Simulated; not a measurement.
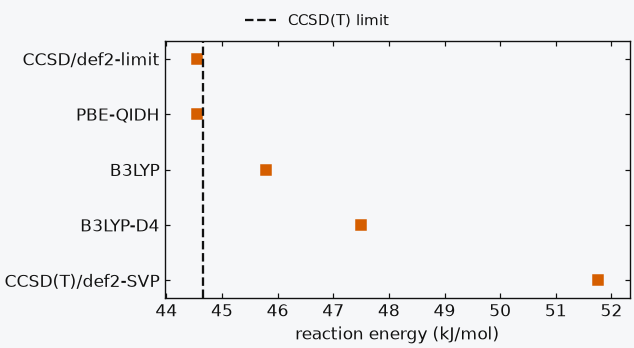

Electronic reaction energy of CH₅AlO₃ (C[O][Al]([OH])[OH]) + NH₃ (N) → AlNH₄O₂ ([NH2][Al]([OH])[OH]) + CH₄O (CO) (SMILES in brackets) at several levels (functionals in def2-TZVPP unless a basis is named), isolated molecules at PBE0-D4 triple-zeta geometries, minima by their frequencies, no zero-point or thermal terms. The line is frozen-core CCSD(T) at the basis limit (MP2 extrapolated from triple and quadruple zeta, plus CCSD(T) less MP2 in a smaller set). PBE-QIDH holds a correlation term that converges slowly with the basis, so part of the distance to the limit is basis error. No dispersion term is added to PBE-QIDH and B3LYP. The distance of CCSD(T)/def2-SVP to the limit includes basis error.

Question: Which level comes closest to the line (CCSD(T) limit), and which misses most?

Answer: Closest PBE-QIDH (44.6 kJ/mol) and CCSD/def2-limit (44.6 kJ/mol), against 44.7 kJ/mol; farthest CCSD(T)/def2-SVP (51.8 kJ/mol).

Question: What range do the values span, the line included?

Answer: From 44.6 kJ/mol (CCSD/def2-limit) to 51.8 kJ/mol (CCSD(T)/def2-SVP).

Note: one conformer of each flexible molecule.
